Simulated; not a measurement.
# CO2 (CO2-V): the cost of one run

Program: an electronic-structure code. Level of theory: DFT PBE, scalar-relativistic, plane waves, PAW. These are calculated values, not measurements.

## (1) Starting point

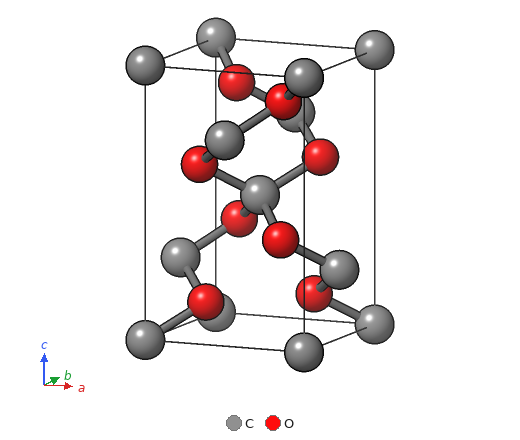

The starting structure, seen slightly off an axis (carbon grey, oxygen red). Atoms on the faces are drawn again on the opposite ones. The cell drawn here is the conventional one.

Coordinates:

```
C O
1.0
    -1.80810    1.80810    2.90170
     1.80810   -1.80810    2.90170
     1.80810    1.80810   -2.90170
C O
2 4
Cartesian
  0.0000 0.0000 0.0000
  0.0000 1.8081 1.4508
  0.9764 0.9041 0.7254
  0.9041 2.6398 -0.7254
  0.8317 0.9041 3.6271
  0.9041 -0.8317 2.1763
```

## (2) Cell and atoms relaxed at 60 GPa

File input.yaml:

```yaml
crystal:
  lattice:
    - [-1.8081, 1.8081, 2.9017]
    - [1.8081, -1.8081, 2.9017]
    - [1.8081, 1.8081, -2.9017]
  atoms:
    - { symbol: C, position: [0.0, 0.0, 0.0] }
    - { symbol: C, position: [0.75, 0.25, 0.5] }
    - { symbol: O, position: [0.375, 0.395, 0.52] }
    - { symbol: O, position: [0.605, 0.125, 0.98] }
    - { symbol: O, position: [0.875, 0.855, 0.48] }
    - { symbol: O, position: [0.145, 0.625, 0.02] }
scf:
  occupations: { method: fixed }
output:
  forces: true
  stress: true
  eigenvalues: true
  write_density: true
  write_potential: true
  elf: true
  volumetric_format: npy
hamiltonian:
  xc: pbe
basis:
  ecutwfc: 600
kpoints:
  mp_grid: { grid: [8, 8, 8] }
relax:
  f_tol: 0.003
  max_steps: 60
  cell: { stress_tol: 0.05, p_target: 60 }
```

The run is started by

```bash
> dft run input.yaml --threads 2 --pin off --max-ram 6144MiB --backend cpu --events-out ev --progress --plain --runs-dir out
```

What time and memory should one allow on 2 threads of Arm Neoverse V1, shared host?

About 54 s, with a peak of 0.4 GiB.
